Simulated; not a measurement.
**Ta3Se2: a trial structure relaxed**

Aim: relax Ta3Se2 from this start, anti-corundum type (R-3c, No. 167), and see where it ends.

Program: an electronic-structure code. Level of theory: DFT PBE, scalar-relativistic, plane waves, PAW. These are calculated values, not measurements.

2 further runs of the same task are left out: 1 that didn't finish, 1 set aside as unsound or not needed.

## Step 1: The starting structure

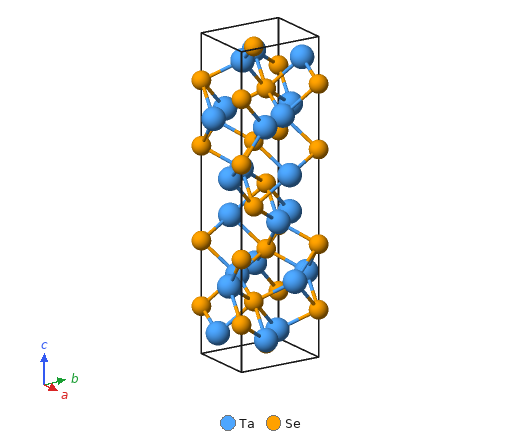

The starting structure, seen slightly off an axis (tantalum blue, selenium orange). The cell drawn here is the conventional one.

Structure file:

```cif
data_structure
_symmetry_space_group_name_H-M 'R-3c:H'
_symmetry_Int_Tables_number 167
_cell_length_a 6.4171
_cell_length_b 6.4171
_cell_length_c 17.5201
_cell_angle_alpha 90.000
_cell_angle_beta 90.000
_cell_angle_gamma 120.000
_cell_volume 624.80
loop_
_atom_site_label
_atom_site_type_symbol
_atom_site_symmetry_multiplicity
_atom_site_Wyckoff_symbol
_atom_site_fract_x
_atom_site_fract_y
_atom_site_fract_z
_atom_site_occupancy
Ta1 Ta 18 e 0.30625 0.00000 0.25000 1
Se1 Se 12 c 0.00000 0.00000 0.35218 1
```

## Step 2: Quick check of gap, pressure and forces

Contents of input.yaml:

```yaml
crystal:
  lattice:
    - [3.2085423047, 1.8524527633, 5.8400288232]
    - [-3.2085423047, 1.8524527633, 5.8400288232]
    - [0.0, -3.7049055267, 5.8400288232]
  atoms:
    - { symbol: Ta, position: [0.05625, 0.44375, 0.75] }
    - { symbol: Ta, position: [0.75, 0.05625, 0.44375] }
    - { symbol: Ta, position: [0.44375, 0.75, 0.05625] }
    - { symbol: Ta, position: [0.94375, 0.55625, 0.25] }
    - { symbol: Ta, position: [0.25, 0.94375, 0.55625] }
    - { symbol: Ta, position: [0.55625, 0.25, 0.94375] }
    - { symbol: Se, position: [0.85218, 0.85218, 0.85218] }
    - { symbol: Se, position: [0.64782, 0.64782, 0.64782] }
    - { symbol: Se, position: [0.14782, 0.14782, 0.14782] }
    - { symbol: Se, position: [0.35218, 0.35218, 0.35218] }
basis:
  ecutwfc: 420
kpoints:
  mp_grid: { grid: [3, 3, 3] }
hamiltonian:
  xc: pbe
scf:
  occupations: { method: gaussian, width: 0.1 }
  lower_state_search: "off"
output:
  forces: true
  stress: true
  eigenvalues: true
```

Started as:

```sh
$ dft run input.yaml --threads 1 --pin off --max-ram 2560MiB --backend cpu --events-out ev --progress --plain --runs-dir out
```

Output, shortened:

```text
Warning: RAYON_NUM_THREADS=1 ignored (pool sized by the plan → 1); use --threads N
[...]
Pseudopotentials: kind: paw
Pseudopotential: Ta, paw, valence charge 13, recommended cutoff 420 eV (normal), Ta.paw
Pseudopotential: Se, paw, valence charge 16, recommended cutoff 420 eV (normal), Se.paw
Functional definition: PBE
[...]
Crystal: 10 atoms, lattice volume = 208.267 Å³
Basis set: ecut = 420 eV, 4123 PW (Γ), exchange–correlation on 96×96×96 points (8 copies of the dense FFT grid, shifted against one another)
Bands: 86, of which v1, the nominal top of the filled ones, is band 71 counted from 1 (70 counted from 0)
Symmetry: 12 space group operations
Space group: R-3c (ITA 167), of the structure as read, at distance tolerance 5.9e-5 Å
k-points: 6 of 27
[...]
SCF iter   1: F=—  HF=-81464.102614 eV  |F-HF|=—  |Δ(HF+E_count)|=         —  Δρ=7.82e-3  dr2=1.46e-1  ethr=1.77e-3  ⟨swp⟩=5.5  Hψ=1985  notcnv=0
[...]
SCF iter   7: F=-81464.069547 eV  HF=-81464.069547 eV  |F-HF|=8.93e-9  |Δ(HF+E_count)|=   7.88e-8  Δρ=3.97e-6  dr2=4.45e-8  ethr=7.04e-11  ⟨swp⟩=11.7  Hψ=2249  notcnv=0
[...]
SCF converged after 7 iterations
Free energy (F): -81464.069547 eV
[...]
E sigma→0 (E₀):  -81464.045654 eV
Entropy (-TS):   -0.047785 eV (-4.779 meV/atom)
Fermi energy:    15.002450 eV
[...]
--- Forces (eV/Å), atoms counted from 1 ---
  atom   1  Ta    -0.69944266     0.00000000    -0.00000000
  atom   2  Ta     0.34972133    -0.60573511    -0.00000000
  atom   3  Ta     0.34972133     0.60573511     0.00000000
  atom   4  Ta     0.69944266     0.00000000    -0.00000000
  atom   5  Ta    -0.34972133     0.60573511     0.00000000
  atom   6  Ta    -0.34972133    -0.60573511    -0.00000000
  atom   7  Se    -0.00000000     0.00000000    -0.26349431
  atom   8  Se     0.00000000    -0.00000000     0.26349431
[...]
--- Stress (GPa, compression-positive) ---
       -5.183799       0.000000      -0.000000
        0.000000      -5.183799       0.000000
        0.000000       0.000000      -7.255763
  P = ⅓ Tr σ = -5.8745 GPa (-58.745 kbar)
--- Band table (eV; the first three rows and the last of 6) ---
[...]
```

Wall time 6.4 s (1 thread of Arm Neoverse V2, shared host); peak memory 0.51 GiB.

From the probe: pressure -5.9 GPa, largest force 0.70 eV/Å, gap on this mesh none (metal). With stress or forces this large, a rough relaxation on a coarse mesh goes ahead of the careful one.

## Step 3: Rough relaxation on the coarse mesh

Changes to input.yaml since step 2:

```diff
@@ -29 +29,6 @@
   eigenvalues: true
+relax:
+  adjacent_minimum: "off"
+  f_tol: 0.04
+  max_steps: 70
+  cell: { stress_tol: 0.4 }
```

Started as:

```sh
$ dft run input.yaml --threads 1 --pin off --max-ram 2560MiB --backend cpu --events-out ev --progress --plain --runs-dir out
```

Output:

```text
Warning: RAYON_NUM_THREADS=1 ignored (pool sized by the plan → 1); use --threads N
Engine: dft, aarch64-unknown-linux-gnu
Pseudopotentials: kind: paw
Pseudopotential: Ta, paw, valence charge 13, recommended cutoff 420 eV (normal), Ta.paw
Pseudopotential: Se, paw, valence charge 16, recommended cutoff 420 eV (normal), Se.paw
Functional definition: PBE
  parameter kappa = 0.804
  parameter beta = 0.06672455060314922
  exchange = pbe_x(kappa = kappa, mu = beta*pi^2/3)
  correlation = pbe_c(beta = beta)
Crystal: 10 atoms, lattice volume = 208.267 Å³
Basis set: ecut = 420 eV, 4123 PW (Γ), exchange–correlation on 96×96×96 points (8 copies of the dense FFT grid, shifted against one another)
Bands: 86, of which v1, the nominal top of the filled ones, is band 71 counted from 1 (70 counted from 0)
Symmetry: 12 space group operations
Space group: R-3c (ITA 167), of the structure as read, at distance tolerance 5.9e-5 Å
k-points: 6 of 27
Non-local potential: Ta, projectors of the file, l = 0: 3, l = 1: 2, l = 2: 2, l = 3: 1
Non-local potential: Se, projectors of the file, l = 0: 2, l = 1: 2, l = 2: 3, l = 3: 1
PAW form: soft (Blöchl's): semilocal exchange-correlation on the pseudo side does not see the compensation charge
PAW one-centre angular grid: Ta, 590 points (default); XC on 64 Gauss nodes
PAW one-centre angular grid: Se, 590 points (default); XC on 64 Gauss nodes
Initial density: superposition of atomic densities (neutral atoms: chi_scale 0, normalization atom), corrected by the library's trained network
Initial wavefunctions: pseudopotential atomic-orbital guess
Functional: x = pbe(κ = 0.804, μ = 0.2195149727645171), c = pbe(β = 0.06672455060314922)
SCF iter   1: F=—  HF=-81464.102614 eV  |F-HF|=—  |Δ(HF+E_count)|=         —  Δρ=7.82e-3  dr2=1.46e-1  ethr=1.77e-3  ⟨swp⟩=5.5  Hψ=1985  notcnv=0
preconditioner: auto → Resta (q_TF=auto, 2.560 Å⁻¹)  ε∞=8.4  [insulator: Δε(μ)=0.119 eV  Ē_g=6.971 eV  σ=0.100 eV  W_gap=0.59  n_scr=58 (ndim 8)  ℏωp=18.9 eV  f_vac=0.000  D(μ)=8.26/eV (n_scr^D=64)  ε∞_Penn≈8.4]
SCF iter   2: F=—  HF=-81464.078222 eV  |F-HF|=—  |Δ(HF+E_count)|=   2.44e-2  Δρ=4.18e-3  dr2=4.34e-2  ethr=1.03e-4  ⟨swp⟩=1.0  Hψ=594  notcnv=0
SCF iter   3: F=—  HF=-81464.069682 eV  |F-HF|=—  |Δ(HF+E_count)|=   8.54e-3  Δρ=5.99e-4  dr2=9.09e-4  ethr=3.05e-5  ⟨swp⟩=2.0  Hψ=615  notcnv=0
SCF iter   4: F=—  HF=-81464.069550 eV  |F-HF|=—  |Δ(HF+E_count)|=   1.32e-4  Δρ=2.24e-4  dr2=1.14e-4  ethr=6.40e-7  ⟨swp⟩=2.0  Hψ=876  notcnv=0
SCF iter   5: F=—  HF=-81464.069500 eV  |F-HF|=—  |Δ(HF+E_count)|=   5.03e-5  Δρ=6.91e-5  dr2=6.98e-6  ethr=8.03e-8  ⟨swp⟩=2.0  Hψ=875  notcnv=0
SCF iter   6: F=—  HF=-81464.069546 eV  |F-HF|=—  |Δ(HF+E_count)|=   4.65e-5  Δρ=1.44e-5  dr2=5.70e-7  ethr=4.92e-9  ⟨swp⟩=2.0  Hψ=627  notcnv=0
SCF iter   7: F=-81464.069547 eV  HF=-81464.069547 eV  |F-HF|=9.39e-9  |Δ(HF+E_count)|=   7.90e-8  Δρ=3.90e-6  dr2=4.24e-8  ethr=7.04e-11  ⟨swp⟩=9.3  Hψ=1971  notcnv=0
SCF 1 converged in 7 iterations: F = -81464.069547 eV  dr2 = 4.24e-8
relax step   1: F+E_penalty+E_count = -81464.06954657 eV  Δ(F+E_penalty+E_count) = +0.000e0 eV  max|allowed force component| = 6.994e-1 eV/Å  Δτ_max = 0.0000 Å  P = -5.874 GPa  Ω = 208.267 Å³  (7 SCF iters, dr2 threshold 1.00e-7 eV, accepted)
[... from here on, the SCF cycles and remarks between the steps are left out ...]
relax step   2: F+E_penalty+E_count = -81464.38578960 eV  Δ(F+E_penalty+E_count) = -3.162e-1 eV  max|allowed force component| = 1.676e0 eV/Å  Δτ_max = 0.1749 Å  P = +11.536 GPa  Ω = 188.369 Å³  energy of the carried Pulay correction = +4.487e-3 eV  (8 SCF iters, dr2 threshold 1.00e-6 eV, accepted)
relax step   3: F+E_penalty+E_count = -81465.92415795 eV  Δ(F+E_penalty+E_count) = -1.538e0 eV  max|allowed force component| = 1.552e0 eV/Å  Δτ_max = 0.1982 Å  P = +5.316 GPa  Ω = 192.978 Å³  energy of the carried Pulay correction = +3.408e-3 eV  (8 SCF iters, dr2 threshold 1.00e-6 eV, accepted)
relax step   4: F+E_penalty+E_count = -81467.33673659 eV  Δ(F+E_penalty+E_count) = -1.413e0 eV  max|allowed force component| = 1.790e0 eV/Å  Δτ_max = 0.1937 Å  P = +5.106 GPa  Ω = 189.711 Å³  energy of the carried Pulay correction = +4.170e-3 eV  (7 SCF iters, dr2 threshold 1.00e-6 eV, accepted)
relax step   5: F+E_penalty+E_count = -81468.43935637 eV  Δ(F+E_penalty+E_count) = -1.103e0 eV  max|allowed force component| = 9.117e-1 eV/Å  Δτ_max = 0.1947 Å  P = +0.917 GPa  Ω = 190.371 Å³  energy of the carried Pulay correction = +4.015e-3 eV  (7 SCF iters, dr2 threshold 1.00e-6 eV, accepted)
relax step   6: F+E_penalty+E_count = -81468.46749731 eV  Δ(F+E_penalty+E_count) = -2.814e-2 eV  max|allowed force component| = 5.178e-1 eV/Å  Δτ_max = 0.1650 Å  P = +2.603 GPa  Ω = 186.952 Å³  energy of the carried Pulay correction = +4.823e-3 eV  (7 SCF iters, dr2 threshold 1.00e-6 eV, accepted)
relax step   7: F+E_penalty+E_count = -81468.54006203 eV  Δ(F+E_penalty+E_count) = -7.256e-2 eV  max|allowed force component| = 5.061e-1 eV/Å  Δτ_max = 0.0561 Å  P = -2.462 GPa  Ω = 192.124 Å³  energy of the carried Pulay correction = +3.606e-3 eV  (7 SCF iters, dr2 threshold 1.00e-6 eV, accepted)
relax step   8: F+E_penalty+E_count = -81468.60830334 eV  Δ(F+E_penalty+E_count) = -6.824e-2 eV  max|allowed force component| = 2.487e-2 eV/Å  Δτ_max = 0.0299 Å  P = +0.251 GPa  Ω = 189.750 Å³  energy of the carried Pulay correction = +4.161e-3 eV  (6 SCF iters, dr2 threshold 1.00e-6 eV, accepted)
relax step   9: F+E_penalty+E_count = -81468.60898014 eV  Δ(F+E_penalty+E_count) = -6.768e-4 eV  max|allowed force component| = 2.490e-2 eV/Å  Δτ_max = 0.0000 Å  P = +0.257 GPa  Ω = 189.750 Å³  stress off target by 3.21e-1 GPa  SCF on the basis re-selected at this cell (its energy is not comparable with the rows above)  (6 SCF iters)
basis re-selected at this cell: Δ(F+E_penalty+E_count) = -6.768e-4 eV, ΔP = +0.007 GPa vs the last step (what re-selecting the basis moved, of the pressure what is left beyond the Pulay correction that the steps carried, after the strain that the cell walked since its last selection, with what the two solves' SCF thresholds leave and, on support functions, any second-order correction that the steps lacked; it is no measure of the basis error at this ecutwfc). The dense FFT grid was sized anew with the basis: this SCF ran on 45×45×45 points, the steps before it on 48×48×48, so part of this shift can come from that change (see relax.cell in the input reference). This SCF's stress stands 3.21e-1 GPa from its target on what of the cell is left free (relax.cell.stress_tol is 4.00e-1 GPa) and its largest allowed force component is 2.49e-2 eV/Å (relax.f_tol is 4.00e-2 eV/Å): within both
SCF converged after 6 iterations
Free energy (F): -81468.608980 eV
Harris-Foulkes:  -81468.608980 eV  (|F-HF|=1.46e-11)
Internal energy: -81468.571719 eV  (E = F + TS)
E sigma→0 (E₀):  -81468.590350 eV
Entropy (-TS):   -0.037261 eV (-3.726 meV/atom)
Fermi energy:    16.601318 eV
--- Per-component energies (eV) ---
  E_band       = -1986.934652
  E_kinetic    = 2679.690430
  E_local      = -12389.251983  (includes V_loc(G=0)·N_el)
  E_nonlocal   = -2289.151398
  E_hartree    = 5721.744619
  E_xc         = -1729.641507
  E_vxc        = -1620.462148  (∫ρ·V_xc dr)
  E_paw        = -58030.325594  (= ΣΔE_a)
  E_vpaw       = 188.752595  (= ΣTr[D̂ρ^β])
  E_aug_tail   = -0.001401  (compensation charges beyond the density's cutoff)
  E_ewald      = -15431.634884
  E_smearing   = -0.037261  (= −TS)
  E_closure    = -0.000000  (closes the sum)
  Σ components = -81468.608980   (vs F -81468.608980, Δ=0.00e0)
--- Forces (eV/Å), atoms counted from 1 ---
  atom   1  Ta    -0.00443045    -0.00000000     0.00000000
  atom   2  Ta     0.00221523    -0.00383689    -0.00000000
  atom   3  Ta     0.00221523     0.00383689     0.00000000
  atom   4  Ta     0.00443045    -0.00000000    -0.00000000
  atom   5  Ta    -0.00221523     0.00383689     0.00000000
  atom   6  Ta    -0.00221523    -0.00383689    -0.00000000
  atom   7  Se     0.00000000     0.00000000    -0.02489908
  atom   8  Se     0.00000000    -0.00000000     0.02489908
  atom   9  Se    -0.00000000    -0.00000000     0.02489908
  atom  10  Se    -0.00000000     0.00000000    -0.02489908
  max |Σ_I F_I| component: 1.34e-17 eV/Å
--- Stress (GPa, compression-positive) ---
        0.320785       0.000000       0.000000
        0.000000       0.320785       0.000000
        0.000000       0.000000       0.130837
  P = ⅓ Tr σ = 0.2575 GPa (2.575 kbar)
--- Band table (eV; the first three rows and the last of 6) ---
  k-point 0: bands = ["-51.7908", "-51.7685", "-51.7475", "-51.7475", "-51.7330", "-51.7330", "-32.7463", "-32.7458", "-32.7397", "-32.7394", "-32.7292", "-32.7292", "-32.7291", "-32.7291", "-32.7278", "-32.7278", "-32.7277", "-32.7277", "-32.7006", "-32.7006", "-32.7003", "-32.7003", "-32.7000", "-32.7000", "-32.6999", "-32.6999", "-18.7373", "-18.6487", "-18.5291", "-18.5140", "-18.5140", "-18.4307", "-18.4307", "-18.2872", "-18.2872", "-18.2582", "-18.1697", "-18.1697", "-18.1592", "-18.1224", "-18.1224", "-18.0551", "-18.0551", "-18.0260", "0.6340", "1.5852", "2.0313", "2.0615", "10.0279", "10.0279", "10.0512", "10.2544", "10.2544", "10.4915", "10.9934", "11.0849", "11.0849", "11.3301", "11.3301", "11.9563", "13.9603", "13.9603", "14.0441", "15.0211", "15.0576", "15.0576", "15.2207", "15.2207", "15.3160", "15.3160", "15.3764", "15.9712", "16.4740", "17.5903", "17.6726", "17.6726", "17.8537", "17.8537", "18.0814", "18.0814", "18.9598", "18.9598", "19.1464", "19.5195", "19.5195", "20.0394"]
[... 3 lines left out ...]
--- Relaxed structure (8 steps of the walk, 8 accepted, 1 SCFs on fresh bases) ---
  F+E_penalty+E_count = -81468.60898014 eV   max|allowed force component| = 2.490e-2 eV/Å   (the final SCF, on the basis selected at the relaxed cell)
  cell:  # Å, volume = 189.7499 Å³
    - [3.3518096495034815, 1.9351682033993054, 4.875647776882453]
    - [-3.3518096495034815, 1.9351682033993054, 4.875647776882453]
    - [8.726089655594368e-33, -3.8703364068403543, 4.875647776865885]
  atoms:
    - { symbol: Ta, position: [-0.004461214570487704, 0.5044612145704876, 0.75] }
    - { symbol: Ta, position: [0.75, -0.004461214570487537, 0.5044612145704876] }
    - { symbol: Ta, position: [0.5044612145704876, 0.75, -0.004461214570487593] }
    - { symbol: Ta, position: [1.0044612145704876, 0.49553878542951246, 0.25000000000000006] }
    - { symbol: Ta, position: [0.24999999999999994, 1.0044612145704876, 0.49553878542951246] }
    - { symbol: Ta, position: [0.49553878542951246, 0.25000000000000006, 1.0044612145704876] }
    - { symbol: Se, position: [0.8976924580618718, 0.8976924580618718, 0.8976924580618718] }
    - { symbol: Se, position: [0.6023075419381284, 0.6023075419381284, 0.6023075419381285] }
    - { symbol: Se, position: [0.10230754193812848, 0.10230754193812848, 0.10230754193812854] }
    - { symbol: Se, position: [0.39769245806187165, 0.39769245806187165, 0.39769245806187165] }
```

It took 72 s on 1 thread of Arm Neoverse V2, shared host; peak memory 0.52 GiB.

Step by step:

```csv
step,energy from step 1 (eV/cell),largest force component (eV/Å),pressure (GPa),volume (Å³)
1,0.0000,0.6994,-5.87,208.27
2,-0.3162,1.6765,11.54,188.37
3,-1.8546,1.5522,5.32,192.98
4,-3.2672,1.7899,5.11,189.71
5,-4.3698,0.9117,0.92,190.37
6,-4.3979,0.5178,2.60,186.95
7,-4.4705,0.5061,-2.46,192.12
8,-4.5388,0.0249,0.25,189.75
9,-4.5394,0.0249,0.26,189.75
```

Step 1 is the start. Step 9 repeats the geometry before it on a plane-wave basis chosen anew for that cell, so its energy need not be comparable with the rows above.

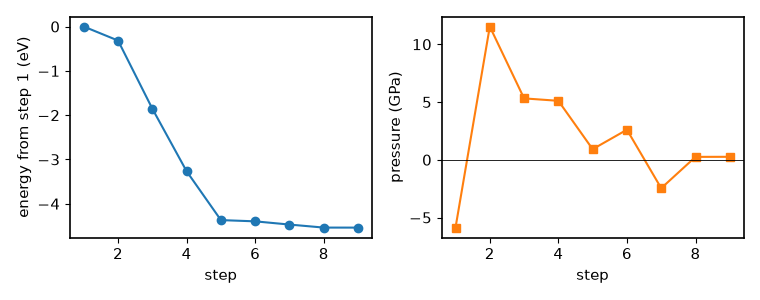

Energy and pressure along the relaxation.

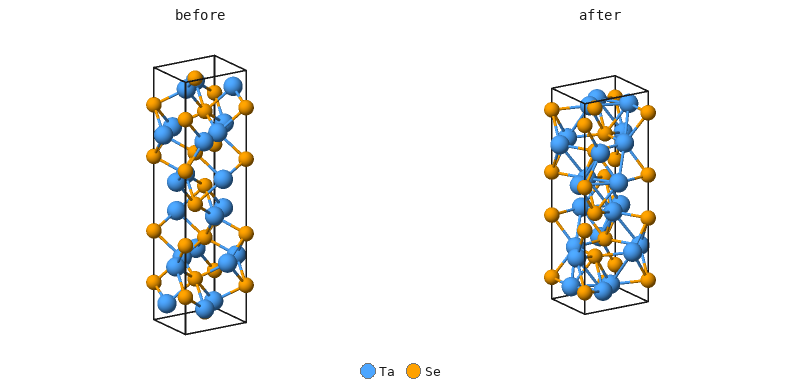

Before and after, at one scale.

Lengths and angles in the start's conventional setting:

|  | before | after | change |
| --- | --- | --- | --- |
| a (Å) | 6.417 | 6.704 | +4.5 % |
| b (Å) | 6.417 | 6.704 | +4.5 % |
| c (Å) | 17.520 | 14.627 | -16.5 % |
| volume (Å³/atom) | 20.83 | 18.97 | -8.9 % |
| shortest distance (Å) | 2.501 | 2.595 | +3.7 % |
| space group (0.01 Å) | R-3c | R-3c | same |

Forces and stress were held to the start's 12 operations: a distortion of lower symmetry was not tested.

[end of part 1 of 2]
